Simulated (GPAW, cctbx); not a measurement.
# Cr₃GaN: does the functional change the density? PBE and LDA

Cr₃GaN, cubic, space group Pm3̄m (No. 221), with a = 3.836 Å. The same cell was run with PBE and LDA in GPAW, and the bars show how far three structure factors of the conventional cell lie from those by PBE. The geometry is the one relaxed with PBE. The run is spin-polarised and started ferromagnetic. Core electrons are frozen as in free atoms.

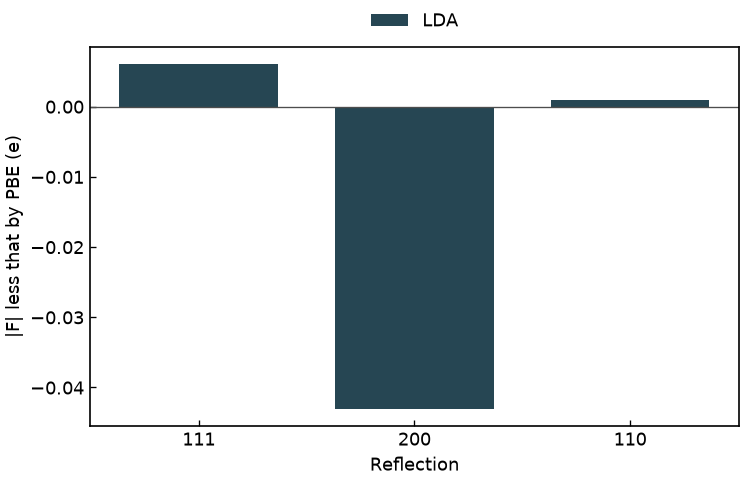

| functional | F(111) (e) | F(200) (e) | F(110) (e) |
| --- | --- | --- | --- |
| PBE | 70.612 | 74.272 | 11.935 |
| LDA | 70.618 | 74.229 | 11.936 |

The largest difference is −0.043 e, by LDA on 200. For comparison, bonding itself changes |F| of 200 by −0.546 e with PBE, so the choice of functional is a small correction to it. The structure is taken as given: this run doesn't tell whether it is the form that the compound takes at room conditions.

Values given without a source come from calculations.

Wall times of the underlying runs (Cr3GaN), on shared hosts:

| program | run | level | atoms | k-mesh | cutoff | hardware | runs | wall time |
| --- | --- | --- | --- | --- | --- | --- | --- | --- |
| GPAW | SCF and density | PBE, spin-polarised | 5 | 6×6×6 | 550 eV | 4 MPI ranks of Arm Neoverse V1 | 1 | 25 s |
| cctbx | structure factors | – | – | – | – | 1 thread of Arm Neoverse V1 | 2 | 0.28 to 0.3 s each |
| GPAW | SCF and density | LDA, spin-polarised | 5 | 6×6×6 | 550 eV | 4 MPI ranks of Arm Neoverse V1 | 1 | 30 s |

Each time is that of one step. Some steps read the files of earlier runs, which need not all be listed here.
